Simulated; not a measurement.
**BP: the cell at several levels of theory**

How does the equilibrium cell of BP, CsCl type depend on the functional? It is relaxed with PBE and r2SCAN. This is a trial cell built on a prototype, not taken from a measured structure, and it needn't be the compound's ground state.

The runs shown are made with an electronic-structure code. PAW datasets, plane waves, zero pressure. Simulation only: spin-unpolarised, and no claim that this is the phase found in nature.

1 further run of the same task is left out (for a known fault of the program). Runs told in other sessions of the task aren't counted.

**1. The cell**

This is the cell as the run starts from it, not yet at rest; its lengths are not the crystal's.

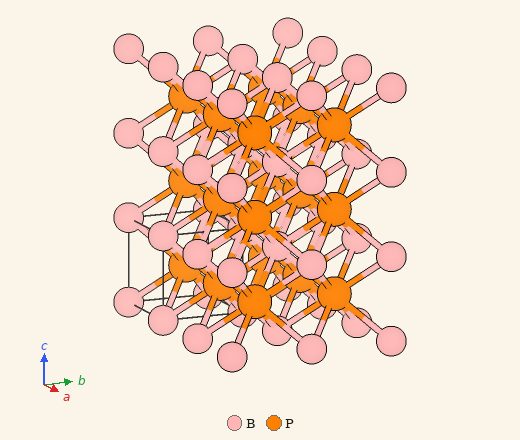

The structure, slightly off an axis: boron pink, phosphorus orange. 3×2×3 cells are drawn.

Structure file:

```cif
data_structure
_symmetry_space_group_name_H-M 'Pm-3m'
_symmetry_Int_Tables_number 221
_cell_length_a 2.4746
_cell_length_b 2.4746
_cell_length_c 2.4746
_cell_angle_alpha 90.000
_cell_angle_beta 90.000
_cell_angle_gamma 90.000
_cell_volume 15.15
loop_
_atom_site_label
_atom_site_type_symbol
_atom_site_symmetry_multiplicity
_atom_site_Wyckoff_symbol
_atom_site_fract_x
_atom_site_fract_y
_atom_site_fract_z
_atom_site_occupancy
B1 B 1 a 0.00000 0.00000 0.00000 1
P1 P 1 b 0.50000 0.50000 0.50000 1
```

**2. PBE: cell and atoms**

The input, input.yaml:

```yaml
crystal:
  lattice:
    - [2.4745752153, 0.0, 0.0]
    - [0.0, 2.4745752153, 0.0]
    - [0.0, 0.0, 2.4745752153]
  atoms:
    - { symbol: B, position: [0.0, 0.0, 0.0] }
    - { symbol: P, position: [0.5, 0.5, 0.5] }
kpoints:
  mp_grid: { grid: [10, 10, 10] }
hamiltonian:
  xc: pbe
scf:
  occupations: { method: fermi_dirac, width: 0.02 }
relax:
  f_tol: 0.005
  cell: {}
```

Started as:

```sh
> dft run input.yaml --threads 2 --pin off --max-ram 2211MiB --backend cpu --events-out ev --progress --plain --runs-dir out
```

The program printed:

```text
Warning: RAYON_NUM_THREADS=2 ignored (pool sized by the plan → 2); use --threads N
Engine: dft, aarch64-unknown-linux-gnu
Pseudopotentials: kind: paw
Pseudopotential: B, paw, valence charge 3, recommended cutoff 420 eV (normal), B.paw
Pseudopotential: P, paw, valence charge 5, recommended cutoff 420 eV (normal), P.paw
Functional definition: PBE
  parameter kappa = 0.804
  parameter beta = 0.06672455060314922
  exchange = pbe_x(kappa = kappa, mu = beta*pi^2/3)
  correlation = pbe_c(beta = beta)
Crystal: 2 atoms, lattice volume = 15.153 Å³
Basis set: ecut = 420 eV, 305 PW (Γ), exchange–correlation on 36×36×36 points (8 copies of the dense FFT grid, shifted against one another)
Bands: 8, of which v1, the nominal top of the filled ones, is band 4 counted from 1 (3 counted from 0)
Symmetry: 48 space group operations
Space group: Pm-3m (ITA 221), of the structure as read, at distance tolerance 2.5e-5 Å
k-points: 56 of 1000
Non-local potential: B, projectors of the file, l = 0: 2, l = 1: 2, l = 2: 1
Non-local potential: P, projectors of the file, l = 0: 2, l = 1: 2, l = 2: 2
PAW form: soft (Blöchl's): semilocal exchange-correlation on the pseudo side does not see the compensation charge
PAW one-centre angular grid: B, 110 points (default); XC on 64 Gauss nodes
PAW one-centre angular grid: P, 110 points (default); XC on 64 Gauss nodes
Initial density: superposition of atomic densities (neutral atoms: chi_scale 0, normalization atom), corrected by the library's trained network
Initial wavefunctions: pseudopotential atomic-orbital guess
Functional: x = pbe(κ = 0.804, μ = 0.2195149727645171), c = pbe(β = 0.06672455060314922)
SCF iter   1: F=—  HF=-907.994603 eV  |F-HF|=—  |Δ(HF+E_count)|=         —  Δρ=5.79e-3  dr2=1.63e-3  ethr=1.77e-3  ⟨swp⟩=5.8  Hψ=8114  notcnv=0
automatic band count: the SCF goes on with 12 bands, as 8 were too few: the levels above may hold too much charge
preconditioner: auto → none  [insulator: Δε(μ)=0.096 eV  Ē_g=19.827 eV  σ=0.020 eV  W_gap=0.62  n_scr=0 (ndim 8)  ℏωp=27.0 eV  f_vac=0.000  D(μ)=0.84/eV (n_scr^D=6)  ε∞_Penn≈2.9]
SCF iter   2: F=—  HF=-907.994839 eV  |F-HF|=—  |Δ(HF+E_count)|=   2.36e-4  Δρ=2.94e-3  dr2=4.02e-4  ethr=2.04e-5  ⟨swp⟩=1.5  Hψ=1162  notcnv=0  defer=86
SCF iter   3: F=—  HF=-907.994952 eV  |F-HF|=—  |Δ(HF+E_count)|=   1.13e-4  Δρ=1.74e-4  dr2=4.93e-6  ethr=5.02e-6  ⟨swp⟩=1.0  Hψ=528  notcnv=0  defer=86
SCF iter   4: F=—  HF=-907.994951 eV  |F-HF|=—  |Δ(HF+E_count)|=   1.21e-6  Δρ=3.75e-5  dr2=2.59e-7  ethr=6.17e-8  ⟨swp⟩=2.2  Hψ=684  notcnv=0  defer=86
iter 5 did not close the SCF: its close was put off for the readings that it lacked (scf_convergence_deferred on its scf_iter line)
SCF iter   5: F=-907.994951 eV  HF=-907.994951 eV  |F-HF|=1.75e-9  |Δ(HF+E_count)|=   7.88e-8  Δρ=5.20e-6  dr2=3.08e-9  ethr=3.23e-9  ⟨swp⟩=1.8  Hψ=649  notcnv=0  defer=86
SCF iter   6: F=-907.994951 eV  HF=-907.994951 eV  |F-HF|=3.87e-12  |Δ(HF+E_count)|=  9.60e-10  Δρ=2.42e-7  dr2=2.41e-12  ethr=3.84e-11  ⟨swp⟩=1.6  Hψ=1645  notcnv=0
SCF 1 converged in 6 iterations: F = -907.994951 eV  dr2 = 2.41e-12
relax step   1: F+E_penalty+E_count = -907.99495070 eV  Δ(F+E_penalty+E_count) = +0.000e0 eV  max|allowed force component| = 1.389e-30 eV/Å  Δτ_max = 0.0000 Å  P = +65.434 GPa  Ω = 15.153 Å³  (6 SCF iters, dr2 threshold 1.00e-7 eV, accepted)
Crystal: 2 atoms, lattice volume = 16.679 Å³
Basis set: ecut = 420 eV, 341 PW (Γ), exchange–correlation on 36×36×36 points (8 copies of the dense FFT grid, shifted against one another)
Bands: 12, of which v1, the nominal top of the filled ones, is band 4 counted from 1 (3 counted from 0)
Initial density: handed on by an earlier stage of this run
Initial wavefunctions: those handed on with the density
iter 1 solved again at ethr=1.71e-4 eV; its pass at ethr=3.10e-3 eV (dr2=1.36e-2 eV) is discarded
SCF iter   1: F=—  HF=-908.463009 eV  |F-HF|=—  |Δ(HF+E_count)|=         —  Δρ=8.19e-3  dr2=1.40e-2  ethr=1.71e-4  ⟨swp⟩=1.7  Hψ=5207  notcnv=0
preconditioner: auto → none  [metal: Δε(μ)=0.040 eV  Ē_g=18.605 eV  σ=0.020 eV  W_gap=0.46  n_scr=0 (ndim 8)  ℏωp=25.7 eV  f_vac=0.000  D(μ)=1.07/eV (n_scr^D=6)]
SCF iter   2: F=—  HF=-908.458197 eV  |F-HF|=—  |Δ(HF+E_count)|=   4.81e-3  Δρ=1.89e-3  dr2=4.06e-4  ethr=1.71e-4  ⟨swp⟩=2.3  Hψ=1158  notcnv=0
SCF iter   3: F=—  HF=-908.457996 eV  |F-HF|=—  |Δ(HF+E_count)|=   2.02e-4  Δρ=8.98e-4  dr2=4.75e-5  ethr=5.07e-6  ⟨swp⟩=1.8  Hψ=799  notcnv=0
SCF iter   4: F=—  HF=-908.457955 eV  |F-HF|=—  |Δ(HF+E_count)|=   4.12e-5  Δρ=1.42e-4  dr2=1.23e-6  ethr=5.94e-7  ⟨swp⟩=2.0  Hψ=825  notcnv=0
SCF iter   5: F=-908.457954 eV  HF=-908.457954 eV  |F-HF|=9.44e-10  |Δ(HF+E_count)|=   4.59e-7  Δρ=1.14e-5  dr2=7.56e-9  ethr=2.50e-9  ⟨swp⟩=4.0  Hψ=1566  notcnv=0
SCF 2 converged in 5 iterations: F = -908.457954 eV  dr2 = 7.56e-9
relax step   2: F+E_penalty+E_count = -908.45795424 eV  Δ(F+E_penalty+E_count) = -4.630e-1 eV  max|allowed force component| = 5.341e-32 eV/Å  Δτ_max = 0.0000 Å  P = +34.228 GPa  Ω = 16.679 Å³  energy of the carried Pulay correction = -1.418e-3 eV  (5 SCF iters, dr2 threshold 2.00e-7 eV, accepted)
Crystal: 2 atoms, lattice volume = 18.743 Å³
Basis set: ecut = 420 eV, 365 PW (Γ), exchange–correlation on 36×36×36 points (8 copies of the dense FFT grid, shifted against one another)
iter 1 solved again at ethr=2.51e-4 eV; its pass at ethr=3.10e-3 eV (dr2=2.01e-2 eV) is discarded
SCF iter   1: F=—  HF=-908.729552 eV  |F-HF|=—  |Δ(HF+E_count)|=         —  Δρ=8.93e-3  dr2=2.07e-2  ethr=2.51e-4  ⟨swp⟩=1.5  Hψ=5255  notcnv=0
preconditioner: auto → none  [metal: Δε(μ)=0.020 eV  Ē_g=17.235 eV  σ=0.020 eV  W_gap=0.24  n_scr=6 (ndim 8)  ℏωp=24.3 eV  f_vac=0.000  D(μ)=1.58/eV (n_scr^D=18)]
SCF iter   2: F=—  HF=-908.723577 eV  |F-HF|=—  |Δ(HF+E_count)|=   5.97e-3  Δρ=3.74e-3  dr2=3.44e-3  ethr=2.51e-4  ⟨swp⟩=2.0  Hψ=1067  notcnv=0
SCF iter   3: F=—  HF=-908.722355 eV  |F-HF|=—  |Δ(HF+E_count)|=   1.22e-3  Δρ=2.52e-4  dr2=3.72e-6  ethr=4.30e-5  ⟨swp⟩=2.1  Hψ=1117  notcnv=0
SCF iter   4: F=—  HF=-908.722346 eV  |F-HF|=—  |Δ(HF+E_count)|=   9.75e-6  Δρ=2.19e-5  dr2=7.95e-8  ethr=4.65e-8  ⟨swp⟩=2.3  Hψ=899  notcnv=0
iter 5 did not close the SCF: its close was put off for the readings that it lacked (scf_convergence_deferred on its scf_iter line)
SCF iter   5: F=-908.722346 eV  HF=-908.722346 eV  |F-HF|=9.48e-11  |Δ(HF+E_count)|=   8.05e-9  Δρ=2.18e-6  dr2=5.36e-10  ethr=9.94e-10  ⟨swp⟩=1.6  Hψ=756  notcnv=0
SCF iter   6: F=-908.722346 eV  HF=-908.722346 eV  |F-HF|=4.55e-12  |Δ(HF+E_count)|=  8.34e-11  Δρ=1.68e-7  dr2=6.24e-12  ethr=6.71e-12  ⟨swp⟩=1.0  Hψ=1749  notcnv=0
SCF 3 converged in 6 iterations: F = -908.722346 eV  dr2 = 6.24e-12
relax step   3: F+E_penalty+E_count = -908.72234556 eV  Δ(F+E_penalty+E_count) = -2.644e-1 eV  max|allowed force component| = 8.217e-32 eV/Å  Δτ_max = 0.0000 Å  P = +9.251 GPa  Ω = 18.743 Å³  energy of the carried Pulay correction = -3.135e-3 eV  (6 SCF iters, dr2 threshold 2.00e-7 eV, accepted)
[... 12 lines left out ...]
relax step   4: F+E_penalty+E_count = -908.75005443 eV  Δ(F+E_penalty+E_count) = -2.771e-2 eV  max|allowed force component| = 4.930e-32 eV/Å  Δτ_max = 0.0000 Å  P = -1.673 GPa  Ω = 20.249 Å³  energy of the carried Pulay correction = -4.263e-3 eV  (6 SCF iters, dr2 threshold 2.00e-7 eV, accepted)
[... 12 lines left out ...]
relax step   5: F+E_penalty+E_count = -908.75198814 eV  Δ(F+E_penalty+E_count) = -1.934e-3 eV  max|allowed force component| = 9.039e-32 eV/Å  Δτ_max = 0.0000 Å  P = -0.349 GPa  Ω = 19.976 Å³  energy of the carried Pulay correction = -4.065e-3 eV  (6 SCF iters, dr2 threshold 2.00e-7 eV, accepted)
[... 13 lines left out ...]
relax step   6: F+E_penalty+E_count = -908.75210697 eV  Δ(F+E_penalty+E_count) = -1.188e-4 eV  max|allowed force component| = 1.561e-31 eV/Å  Δτ_max = 0.0000 Å  P = -0.025 GPa  Ω = 19.914 Å³  energy of the carried Pulay correction = -4.020e-3 eV  (6 SCF iters, dr2 threshold 2.00e-7 eV, accepted)
[... 12 lines left out ...]
relax step   7: F+E_penalty+E_count = -908.76613432 eV  Δ(F+E_penalty+E_count) = -1.403e-2 eV  max|allowed force component| = 1.150e-31 eV/Å  Δτ_max = 0.0000 Å  P = +0.824 GPa  Ω = 19.914 Å³  stress off target by 8.24e-1 GPa  SCF on the basis re-selected at this cell (its energy is not comparable with the rows above)  (6 SCF iters)
[... 14 lines left out ...]
relax step   8: F+E_penalty+E_count = -908.76643641 eV  Δ(F+E_penalty+E_count) = -3.021e-4 eV  max|allowed force component| = 5.752e-31 eV/Å  Δτ_max = 0.0000 Å  P = +0.060 GPa  Ω = 20.072 Å³  energy of the carried Pulay correction = -1.306e-4 eV  (6 SCF iters, dr2 threshold 2.00e-7 eV, accepted)
[... 15 lines left out ...]
relax step   9: F+E_penalty+E_count = -908.76642818 eV  Δ(F+E_penalty+E_count) = +8.231e-6 eV  max|allowed force component| = 1.972e-31 eV/Å  Δτ_max = 0.0000 Å  P = +0.002 GPa  Ω = 20.085 Å³  energy of the carried Pulay correction = -1.412e-4 eV  (7 SCF iters, accepted)
iter 1 solved again at ethr=6.44e-8 eV; its pass at ethr=3.10e-3 eV (dr2=5.15e-6 eV) is discarded
SCF iter   1: F=—  HF=-908.766546 eV  |F-HF|=—  |Δ(HF+E_count)|=         —  Δρ=1.28e-5  dr2=3.81e-9  ethr=6.44e-8  ⟨swp⟩=3.2  Hψ=6430  notcnv=0
preconditioner: auto → none  [metal: Δε(μ)=0.015 eV  Ē_g=16.489 eV  σ=0.020 eV  W_gap=0.18  n_scr=6 (ndim 8)  ℏωp=23.4 eV  f_vac=0.000  D(μ)=2.43/eV (n_scr^D=32)]
SCF iter   2: F=—  HF=-908.766552 eV  |F-HF|=—  |Δ(HF+E_count)|=   6.27e-6  Δρ=6.60e-6  dr2=8.82e-10  ethr=4.76e-11  ⟨swp⟩=2.1  Hψ=901  notcnv=0
iter 3 did not close the SCF: its close was put off for the readings that it lacked (scf_convergence_deferred on its scf_iter line)
SCF iter   3: F=-908.766552 eV  HF=-908.766552 eV  |F-HF|=8.19e-12  |Δ(HF+E_count)|=   6.79e-9  Δρ=4.22e-7  dr2=1.81e-11  ethr=1.10e-11  ⟨swp⟩=2.1  Hψ=892  notcnv=0
iter 4 did not close the SCF: its close was put off for the readings that it lacked (scf_convergence_deferred on its scf_iter line)
SCF iter   4: F=-908.766552 eV  HF=-908.766552 eV  |F-HF|=5.68e-13  |Δ(HF+E_count)|=  1.07e-11  Δρ=4.76e-8  dr2=1.25e-13  ethr=1.00e-12  ⟨swp⟩=1.0  Hψ=673  notcnv=0
iter 5 did not close the SCF: its close was put off for the readings that it lacked (scf_convergence_deferred on its scf_iter line)
SCF iter   5: F=-908.766552 eV  HF=-908.766552 eV  |F-HF|=2.27e-13  |Δ(HF+E_count)|=  2.27e-13  Δρ=8.38e-9  dr2=3.37e-15  ethr=1.00e-12  ⟨swp⟩=1.0  Hψ=672  notcnv=0
iter 6 did not close the SCF: its close was put off for the readings that it lacked (scf_convergence_deferred on its scf_iter line)
SCF iter   6: F=-908.766552 eV  HF=-908.766552 eV  |F-HF|=3.41e-13  |Δ(HF+E_count)|=  4.55e-13  Δρ=7.63e-10  dr2=8.68e-17  ethr=1.00e-12  ⟨swp⟩=1.0  Hψ=672  notcnv=0
SCF iter   7: F=-908.766552 eV  HF=-908.766552 eV  |F-HF|=1.14e-13  |Δ(HF+E_count)|=    0.00e0  Δρ=4.80e-11  dr2=1.51e-19  ethr=1.00e-12  ⟨swp⟩=1.7  Hψ=1643  notcnv=0
SCF 10 converged in 7 iterations: F = -908.766552 eV  dr2 = 1.51e-19
relax step  10: F+E_penalty+E_count = -908.76655188 eV  Δ(F+E_penalty+E_count) = -1.237e-4 eV  max|allowed force component| = 3.944e-31 eV/Å  Δτ_max = 0.0000 Å  P = -0.000 GPa  Ω = 20.085 Å³  stress off target by 3.55e-4 GPa  SCF on the basis re-selected at this cell (its energy is not comparable with the rows above)  (7 SCF iters)
basis re-selected at this cell: Δ(F+E_penalty+E_count) = -1.237e-4 eV, ΔP = -0.002 GPa vs the last step (what re-selecting the basis moved, of the pressure what is left beyond the Pulay correction that the steps carried, after the strain that the cell walked since its last selection, with what the two solves' SCF thresholds leave and, on support functions, any second-order correction that the steps lacked; it is no measure of the basis error at this ecutwfc). This SCF's stress stands 3.55e-4 GPa from its target on what of the cell is left free (relax.cell.stress_tol is 5.00e-2 GPa) and its largest allowed force component is 3.94e-31 eV/Å (relax.f_tol is 5.00e-3 eV/Å): within both
SCF converged after 7 iterations
Free energy (F): -908.766552 eV
Harris-Foulkes:  -908.766552 eV  (|F-HF|=1.14e-13)
Internal energy: -908.763603 eV  (E = F + TS)
E sigma→0 (E₀):  -908.765078 eV
Entropy (-TS):   -0.002949 eV (-1.474 meV/atom)
Fermi energy:    12.190729 eV
--- Per-component energies (eV) ---
  E_band       = 44.971103
  E_kinetic    = 114.870569
  E_local      = -12.209925  (includes V_loc(G=0)·N_el)
  E_nonlocal   = 46.312858
  E_hartree    = 2.289364
  E_xc         = -93.347022
  E_vxc        = -98.790642  (∫ρ·V_xc dr)
  E_paw        = -647.442214  (= ΣΔE_a)
  E_vpaw       = -9.790486  (= ΣTr[D̂ρ^β])
  E_aug_tail   = 0.000002  (compensation charges beyond the density's cutoff)
  E_ewald      = -319.237234
  E_smearing   = -0.002949  (= −TS)
  E_closure    = 0.000000  (closes the sum)
  Σ components = -908.766552   (vs F -908.766552, Δ=0.00e0)
--- Forces (eV/Å), atoms counted from 1 ---
  atom   1  B      0.00000000    -0.00000000    -0.00000000
  atom   2  P      0.00000000     0.00000000     0.00000000
  max |Σ_I F_I| component: 1.45e-30 eV/Å
--- Stress (GPa, compression-positive) ---
       -0.000355       0.000000       0.000000
        0.000000      -0.000355      -0.000000
        0.000000      -0.000000      -0.000355
  P = ⅓ Tr σ = -0.0004 GPa (-0.004 kbar)
--- Relaxed structure (8 steps of the walk, 8 accepted, 2 SCFs on fresh bases) ---
  F+E_penalty+E_count = -908.76655188 eV   max|allowed force component| = 3.944e-31 eV/Å   (the final SCF, on the basis selected at the relaxed cell)
  cell:  # Å, volume = 20.0849 Å³
    - [2.718251927559366, -2.4876595115001794e-34, 5.617295671129437e-35]
    - [-7.623472696532808e-34, 2.718251927559366, 2.5679065925163143e-34]
    - [-4.574083617919686e-34, 0.0, 2.7182519275593666]
  atoms:
    - { symbol: B, position: [4.377966054372006e-48, 1.6214314384132738e-36, -3.686708256313269e-49] }
    - { symbol: P, position: [0.5000000000000001, 0.5000000000000001, 0.5] }
```

Wall time 4.6 s (2 threads of Arm Neoverse V1, shared host); peak memory 0.23 GiB.

Ionic steps:

| step | energy change (meV/atom) | largest force (eV/Å) | pressure (GPa) | volume (Å³/atom) |
| --- | --- | --- | --- | --- |
| 1 | 0.0 | 0.0000 | 65.43 | 7.577 |
| 2 | -231.5 | 0.0000 | 34.23 | 8.339 |
| 3 | -363.7 | 0.0000 | 9.25 | 9.372 |
| 4 | -377.6 | 0.0000 | -1.67 | 10.124 |
| 5 | -378.5 | 0.0000 | -0.35 | 9.988 |
| 6 | -378.6 | 0.0000 | -0.02 | 9.957 |
| 7 | -385.6 | 0.0000 | 0.82 | 9.957 |
| 8 | -385.7 | 0.0000 | 0.06 | 10.036 |
| 9 | -385.7 | 0.0000 | 0.00 | 10.042 |
| 10 | -385.8 | 0.0000 | 0.00 | 10.042 |

Steps 7, 10 solve the same cell on a plane-wave basis chosen anew, so the energy can jump there without a move.

The table lists every geometry solved, with passes on a fresh basis, whose energies don't compare exactly with the rows above.

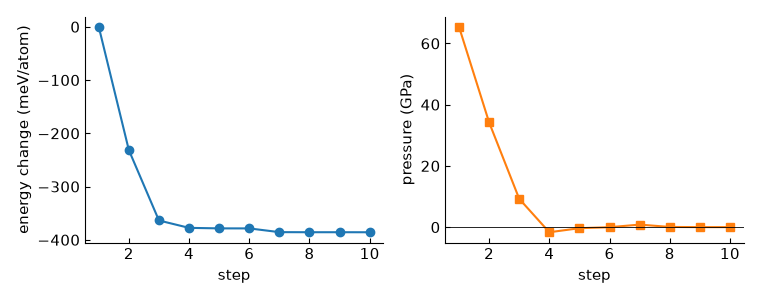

Energy and pressure along the relaxation.

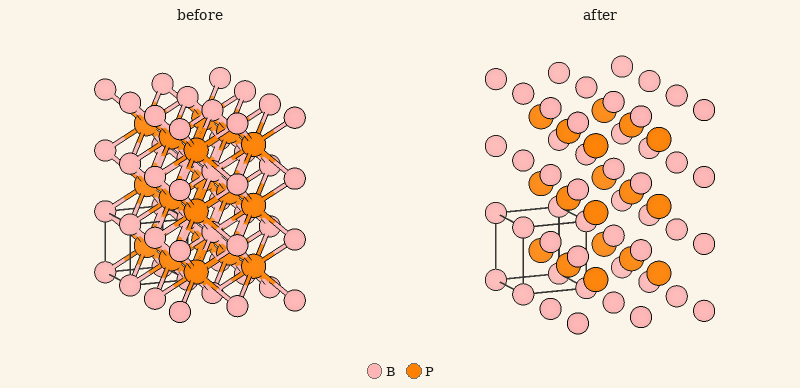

Start and end of the relaxation side by side.

|  | before | after | change |
| --- | --- | --- | --- |
| a (Å) | 2.475 | 2.718 | +9.85 % |
| volume (Å³/atom) | 7.577 | 10.042 | +32.55 % |
| shortest distance (Å) | 2.143 | 2.354 | +9.85 % |
| space group | Pm-3m | Pm-3m | same |

[end of part 1 of 2]
